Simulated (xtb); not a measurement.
## Frequency calculation, with input and output: Si$_{2}$H$_{3}$OF (charge +1) (part 2 of 2)

The same run, continued: Si$_{2}$H$_{3}$OF, charge +1, multiplicity 2; GFN2-xTB, GBSA solvent dmf (xtb 6.7.1). The geometry was optimised with GFN2-xTB/GBSA(dmf) of charge +1.

Geometry of the input (Å):
```
F  0.4824  -2.5861  1.5397
Si -0.6280  -1.9055  0.6384
O  -0.1794  -0.5057  0.1396
Si 0.0151  1.0808  -0.5210
H  -0.1678  0.8856  -1.9563
H  -0.9422  1.8790  0.2360
H  1.4197  1.1519  -0.0763
```

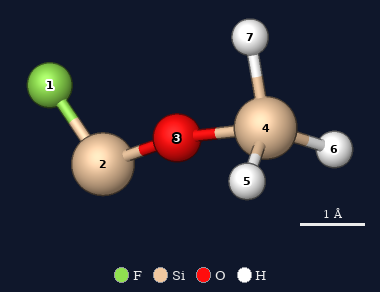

**Figure 1.** The input geometry (ball-and-stick view, seen at a tilt; atoms are numbered from 1 in the order of the input).

Output, continued
```
         #    Occupation            Energy/Eh            Energy/eV
      -------------------------------------------------------------
         1        2.0000           -0.9406148             -25.5954
         2        2.0000           -0.8402578             -22.8646
         3        2.0000           -0.7925829             -21.5673
         4        2.0000           -0.6584298             -17.9168
         5        2.0000           -0.6083521             -16.5541
         6        2.0000           -0.6058662             -16.4865
         7        2.0000           -0.6044107             -16.4469
         8        2.0000           -0.5875193             -15.9872
         9        2.0000           -0.5776922             -15.7198
        10        2.0000           -0.4778345             -13.0025
        11        2.0000           -0.4759027             -12.9500
        12        1.0000           -0.4560405             -12.4095 (HOMO)
        13                         -0.3382233              -9.2035 (LUMO)
        14                         -0.2750789              -7.4853
        15                         -0.2554710              -6.9517
        16                         -0.2403774              -6.5410
        17                         -0.2333354              -6.3494
        18                         -0.2143644              -5.8332
        19                         -0.1559784              -4.2444
        20                         -0.1326602              -3.6099
        21                         -0.1075111              -2.9255
        22                         -0.0206831              -0.5628
        23                         -0.0080589              -0.2193
Molecule has no symmetry elements
It seems to be the C1 point group
       ...                                ...                  ...
        29                          0.9682141              26.3464
      -------------------------------------------------------------
                  HL-Gap            0.1178172 Eh            3.2060 eV
             Fermi-level           -0.4315225 Eh          -11.7423 eV

     #   Z          covCN         q      C6AA      α(0)
     1   9 f        0.705    -0.108    10.343     3.797
     2  14 si       1.505     0.649   178.489    28.499
     3   8 o        1.535    -0.288    18.873     5.860
     4  14 si       3.547     0.523    98.534    19.124
     5   1 h        0.919     0.059     2.209     2.324
     6   1 h        0.920     0.053     2.288     2.366
     7   1 h        0.915     0.112     1.681     2.028

 Mol. C6AA /au·bohr⁶  :       1188.153222
 Mol. C8AA /au·bohr⁸  :      58224.402261
 Mol. α(0) /au        :         63.999047

Wiberg/Mayer (AO) data.
largest (>0.10) Wiberg bond orders for each atom

 ---------------------------------------------------------------------------
     #   Z sym  total        # sym  WBO       # sym  WBO       # sym  WBO
 ---------------------------------------------------------------------------
     1   9 f    1.409 --     2 si   1.288
     2  14 si   3.202 --     3 o    1.618     1 f    1.288     4 si   0.141
                             7 h    0.110
     3   8 o    2.506 --     2 si   1.618     4 si   0.726
     4  14 si   3.412 --     6 h    0.888     5 h    0.877     7 h    0.751
                             3 o    0.726     2 si   0.141
     5   1 h    0.996 --     4 si   0.877
     6   1 h    0.997 --     4 si   0.888
     7   1 h    0.975 --     4 si   0.751     2 si   0.110
 ---------------------------------------------------------------------------

Topologies differ in total number of bonds
Writing topology from bond orders to xtbtopo.mol

molecular dipole:
                 x           y           z       tot (Debye)
 q only:       -0.569       0.066      -0.335
   full:       -0.625      -0.347      -0.152       1.857
molecular quadrupole (traceless):
                xx          xy          yy          xz          yz          zz
 q only:       -3.451       5.225       7.552      -1.832      -3.862      -4.101
  q+dip:       -3.492       5.359       7.392      -2.216      -3.429      -3.900
   full:       -4.815       5.825       8.761      -3.365      -3.562      -3.946

           -------------------------------------------------
          |               Frequency Printout                |
           -------------------------------------------------
 projected vibrational frequencies (cm⁻¹)
eigval :       -0.00    -0.00    -0.00     0.00     0.00     0.00
eigval :       40.96   104.78   152.52   183.45   445.77   498.75
eigval :      530.12   587.28   661.75   730.04   853.84  1100.10
eigval :     2134.54  2286.10  2307.85
 reduced masses (amu)
   1: 20.62   2: 24.02   3: 21.48   4: 22.47   5: 22.24   6: 23.17   7:  6.89   8: 19.06
   9: 16.20  10: 20.06  11: 24.64  12:  1.55  13:  3.89  14:  4.21  15:  2.45  16:  3.00
  17: 21.34  18: 19.73  19:  1.92  20:  1.93  21:  1.71
 IR intensities (km·mol⁻¹)
   1:  1.33   2:  9.58   3:  9.34   4:  3.39   5:  3.20   6: 10.95   7:  2.61   8:  1.24
   9: 24.09  10: 32.07  11: 35.48  12:  6.93  13:111.38  14:114.84  15:146.36  16:100.00
  17:305.58  18:148.99  19:255.18  20: 82.32  21: 85.41
 Raman intensities (Ä⁴*amu⁻¹)
   1:  0.00   2:  0.00   3:  0.00   4:  0.00   5:  0.00   6:  0.00   7:  0.00   8:  0.00
   9:  0.00  10:  0.00  11:  0.00  12:  0.00  13:  0.00  14:  0.00  15:  0.00  16:  0.00
  17:  0.00  18:  0.00  19:  0.00  20:  0.00  21:  0.00
 output can be read by thermo (or use thermo option).
 writing <g98.out> molden fake output.
 recommended (thermochemical) frequency scaling factor: 1.0
           -------------------------------------------------
          |             Thermodynamic Functions             |
           -------------------------------------------------

c1  symmetry found (for desy threshold:  0.10E+00) used in thermo

          ...................................................
          :                      SETUP                      :
          :.................................................:
          :  # frequencies                          15      :
          :  # imaginary freq.                       0      :
          :  linear?                             false      :
          :  only rotor calc.                    false      :
          :  symmetry                               c1      :
          :  rotational number                       1      :
          :  scaling factor                  0.9500000      :
          :  rotor cutoff                   50.0000000 cm⁻¹ :
          :  imag. cutoff                 -100.0000000 cm⁻¹ :
          :.................................................:

    mode    ω/cm⁻¹     T·S(HO)/kcal·mol⁻¹    T·S(FR)/kcal·mol⁻¹   T·S(vib)
   ------------------------------------------------------------------------
       1     38.91    -1.58429 ( 26.84%)    -1.13015 ( 73.16%)    -1.25203
       2     99.54    -1.03260 ( 94.01%)    -0.85232 (  5.99%)    -1.02181
       3    144.89    -0.81641 ( 98.60%)    -0.74118 (  1.40%)    -0.81536
       4    174.28    -0.71223 ( 99.33%)    -0.68650 (  0.67%)    -0.71206
   ------------------------------------------------------------------------

   temp. (K)  partition function   enthalpy   heat capacity  entropy
                                   cal/mol     cal/K/mol   cal/K/mol   J/K/mol
 298.15  VIB   90.0                 2606.190     14.805     16.530
         ROT  0.102E+06              888.752      2.981     25.897
         INT  0.917E+07             3494.943     17.786     42.427
         TR   0.884E+27             1481.254      4.968     39.522
         TOT                        4976.1965    22.7542    81.9484   342.8722

       T/K    H(0)-H(T)+PV         H(T)/Eh          T*S/Eh         G(T)/Eh
   ------------------------------------------------------------------------
    298.15    0.793007E-02    0.352383E-01    0.389363E-01   -0.369800E-02
   ------------------------------------------------------------------------

         :::::::::::::::::::::::::::::::::::::::::::::::::::::
         ::                  THERMODYNAMIC                  ::
         :::::::::::::::::::::::::::::::::::::::::::::::::::::
         :: total free energy         -13.493567806526 Eh   ::
         ::.................................................::
         :: total energy              -13.489869808934 Eh   ::
         :: zero point energy           0.027308263342 Eh   ::
         :: G(RRHO) w/o ZPVE           -0.031006260934 Eh   ::
         :: G(RRHO) contrib.           -0.003697997592 Eh   ::
         :::::::::::::::::::::::::::::::::::::::::::::::::::::

           -------------------------------------------------
          | TOTAL ENERGY              -13.489869808934 Eh   |
          | TOTAL ENTHALPY            -13.454631471776 Eh   |
          | TOTAL FREE ENERGY         -13.493567806526 Eh   |
          | GRADIENT NORM               0.000580527421 Eh/α |
          | HOMO-LUMO GAP               3.205968900768 eV   |
           -------------------------------------------------

------------------------------------------------------------------------
 unit  open   action     filename
   10 false : read       xtb.inp
   10 false : read       .CHRG
   10 false : read       .UHF
   10 false : read       coord
   10 false : read       xtb.inp
   10 false : read       [file]
   10 false : written    hessian
   10 false : written    charges
   10 false : written    wbo
   10 false : written    xtbtopo.mol
   10 false : written    vibspectrum
   10  true : written    g98.out
   11 false : written    xtbrestart

------------------------------------------------------------------------
------------------------------------------------------------------------
 total:
 *  cpu-time:     0 d,  0 h,  0 min,  0.112 sec
 * ratio c/w:     0.999 speedup
 SCF:
 *  cpu-time:     0 d,  0 h,  0 min,  0.004 sec
 * ratio c/w:     0.999 speedup
 analytical hessian:
 *  cpu-time:     0 d,  0 h,  0 min,  0.101 sec
 * ratio c/w:     0.999 speedup
```

Standard error
```
normal termination of xtb
```

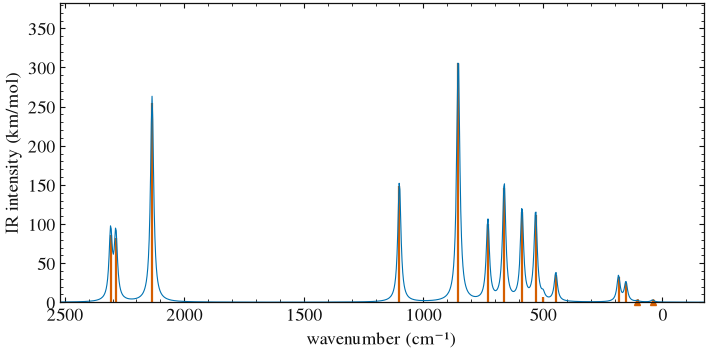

**Figure 2.** Harmonic infrared spectrum, unscaled: sticks (degenerate modes added up, dark ones marked on the axis) with a Lorentzian envelope of 16 cm⁻¹ full width, scaled to the tallest stick. 15 modes from 41 to 2308 cm⁻¹, none imaginary. The strongest line is at 854 cm⁻¹ (306 km/mol). All modes, in cm⁻¹ (km/mol): 41 (2.6), 105 (1.2), 153 (24), 183 (32), 446 (35), 499 (6.9), 530 (111), 587 (115), 662 (146), 730 (100), 854 (306), 1100 (149), 2135 (255), 2286 (82), 2308 (85).

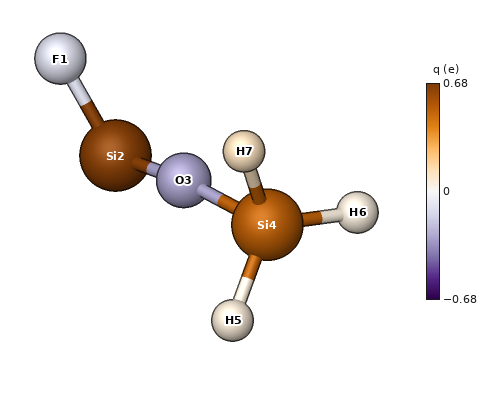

**Figure 3.** Mulliken charges, as the colour of each atom (ball-and-stick view, seen at a tilt; atoms are numbered from 1 in the order of the input). By element: F −0.11, Si +0.52 to +0.65, O −0.29 and H +0.05 to +0.11 e.

Key numbers

| quantity | value |
| --- | --- |
| outcome | converged |
| electrons treated | 23 |
| total energy | −13.489870 hartree |
| dispersion energy | −0.003142 hartree |
| solvation energy | −0.065973 hartree |
| basis functions | 31 |
| zero-point energy | 0.027308 hartree |
| wavenumbers, lowest and highest | 41 and 2308 cm⁻¹ |
| peak memory | 0.071 GiB |

Settings noted for this run: method = gfn2-xtb; task = frequencies; x = {"imaginary_cutoff": -100, "hess_scc_accuracy": 0.1, "frequency_scale": 0.95}; geo = {"prev": 1}; partner = cation; sm = GBSA; solvent = dmf.
